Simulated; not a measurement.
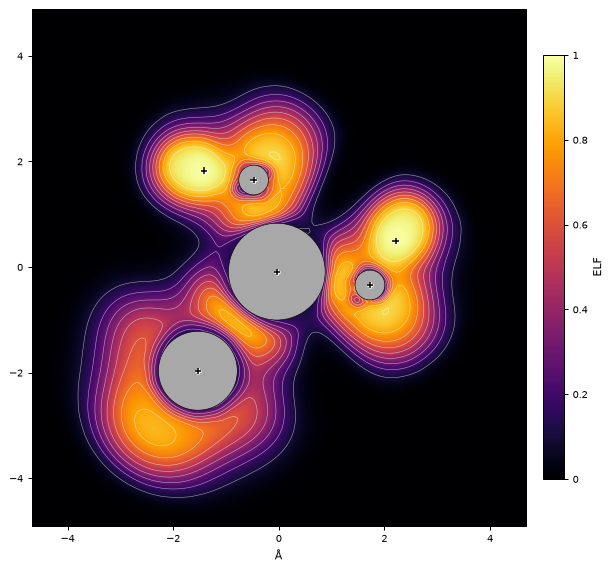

The ELF on a plane through atoms (crosses mark nuclei in the plane; grey discs cover the cores).

All numbers below come from RKS PBE0-D4/def2-TZVPP.

Candidates:
A. H$_{4}$NSi···CH$_{4}$···Cl
B. ClH$_{5}$O$_{2}$Sn
C. AsGaH$_{4}$O$_{2}$···H$_{2}$

Which system is this?

Answer. Candidate C: AsGaH$_{4}$O$_{2}$···H$_{2}$ on the plane of atoms O3, Ga1 and As6, which holds Ga, O, As and H. Ga–O (1.78 Å): the ELF peaks at about 0.85 in the valence shell of O, 0.6 Å from its nucleus, and is about 0.25 at the midpoint. Ga–As (2.40 Å): the ELF peaks at about 0.85 between the atoms; a covalent bond.

Run times: 3 timed runs behind this (PBE0-D4/def2-TZVPP) took 1.5 to 2.9 s of wall time each, on 4 to 8 threads of Intel Xeon Platinum 8375C or Intel Xeon Platinum 8488C. Shared hosts; development build.
